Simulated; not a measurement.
AlCl₃H₂O

Input

```
crystal:
  periodic: [false, false, false]
  atoms:
    - { symbol: Al, position_ang: [-0.055094, -0.235264, -0.012394] }
    - { symbol: O, position_ang: [-0.036652, -0.260325, 1.738793] }
    - { symbol: H, position_ang: [-0.884065, -0.404233, 2.184574] }
    - { symbol: Cl, position_ang: [1.744585, -0.405652, -1.027113] }
    - { symbol: Cl, position_ang: [-1.881792, -0.170563, -1.011106] }
    - { symbol: Cl, position_ang: [0.501342, 2.913604, 1.21318] }
    - { symbol: H, position_ang: [0.525975, 1.852633, 2.020667] }
basis:
  gaussian: { orbitals: "6-31G*" }
hamiltonian:
  xc: pbe0
  dispersion: d4
relax:
  f_tol: 0.03
  max_steps: 50
output:
  orbitals: {}
```

Command:

```sh
dft run input.yaml --threads 2 --pin off --max-ram 3072MiB --backend cpu --events-out ev --progress --plain --runs-dir out
```

The fields are those of the run's last geometry, not of the input's.

Computed with RKS PBE0-D4/6-31G*.

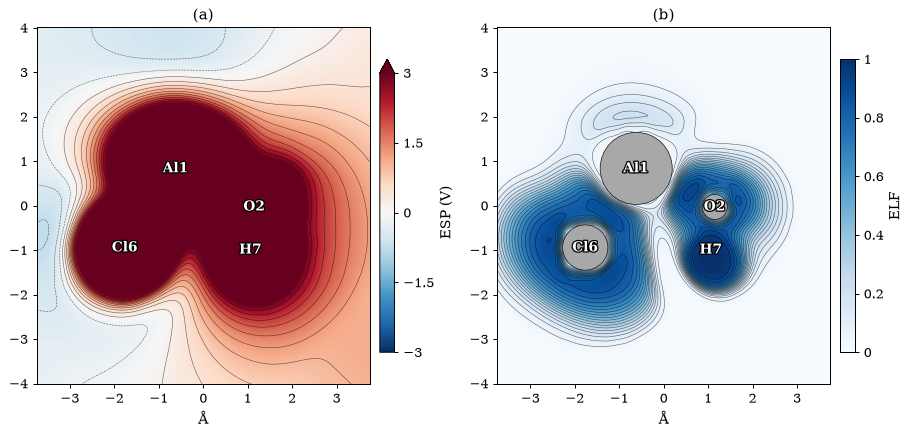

Figure 1. (a) molecular electrostatic potential; (b) ELF on the plane of atoms Al1, O2 and H7. Grey discs cover the atomic cores in the ELF map.

What do the fields say about this system?

Answer. Atoms in the plane: Al, O, Cl and H. Al–O (1.97 Å): the ELF peaks at about 0.90 in the valence shell of O, 0.6 Å from its nucleus, and is about 0.45 at the midpoint. Al–Cl (2.12 Å): the ELF peaks at about 0.90 in the valence shell of Cl, 1.0 Å from its nucleus, and is about 0.80 at the midpoint. O–H (0.97 Å): the ELF climbs to about 1 towards the hydrogen, as it does in any bond to H: a covalent bond by its length. The ELF also peaks beside Cl6, away from the bonds: lone-pair regions. In this plane, outside the dense part of the molecule, the potential is most negative (−0.7 V) near Cl6.

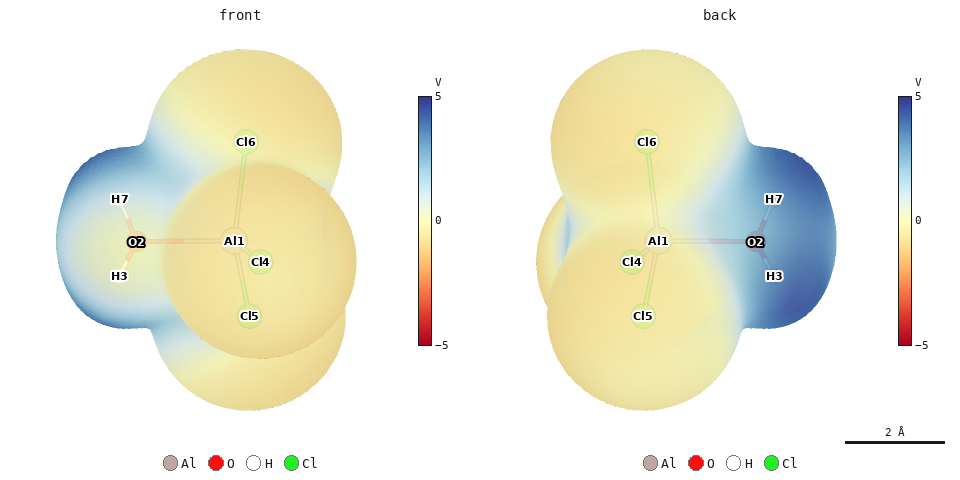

Figure 2. The molecular electrostatic potential painted on the density surface at 0.002 e/bohr³, seen from the front and from behind; red is negative and blue positive.

Where is the surface potential most negative and most positive?

Answer. The most negative region (about −0.8 V, or −18 kcal/mol for a unit charge) lies over Cl4, the most positive (about +4.4 V, or +101 kcal/mol for a unit charge) over H3 and H7.

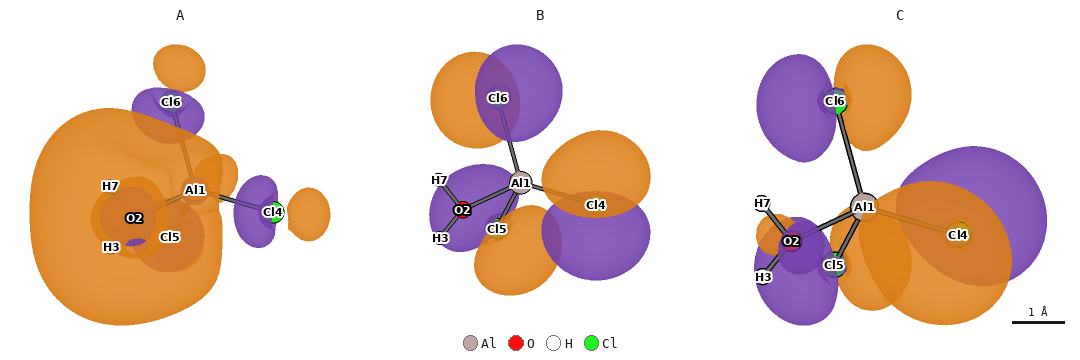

Figure 3. Three frontier orbitals at ±0.06 Å⁻³ᐟ² (orange and purple are the two phases), in no order.

Order the three orbitals by energy and name them.

Answer. C is the HOMO−1 (−9.03 eV). By Hirshfeld shares it lies mainly on Cl4 (about 70 %), Cl5 (about 10 %) and Cl6 (about 10 %); largely a lone pair of Cl4. B is the HOMO (−8.71 eV). By Hirshfeld shares it lies mainly on Cl4 (about 40 %), Cl6 (about 25 %) and Cl5 (about 25 %); largely a combination of lone pairs on Cl4, Cl6 and Cl5. A is the LUMO (−0.60 eV). Its weight (Hirshfeld) is mainly on H3 (about 20 %), H7 (about 20 %), O2 (about 20 %), Al1 (about 20 %), Cl5 (about 5 %) and Cl6 (about 5 %).

What is the HOMO–LUMO gap?

Answer. 8.11 eV between the orbital energies.

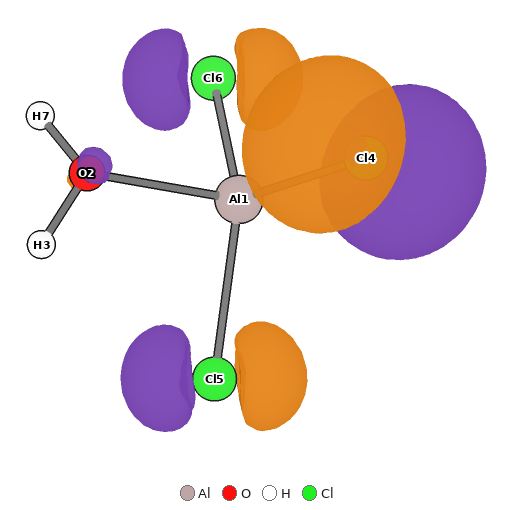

Figure 4. The HOMO−1 at ±0.15 Å⁻³ᐟ² (orange and purple are the two phases), seen at a tilt.

Where does this orbital lie, and at what energy?

Answer. Its weight (Hirshfeld) is mainly on Cl4 (about 70 %), Cl5 (about 10 %) and Cl6 (about 10 %); largely a lone pair of Cl4. Its energy is −9.03 eV.

Time and hardware: the PBE0-D4/6-31G* relaxation behind this (7 atoms in its input) took 43 s (wall time) on 2 threads of AMD EPYC 7B13 (Zen 3), with a peak memory of 0.25 GiB. The host was shared, and the program was a development build.
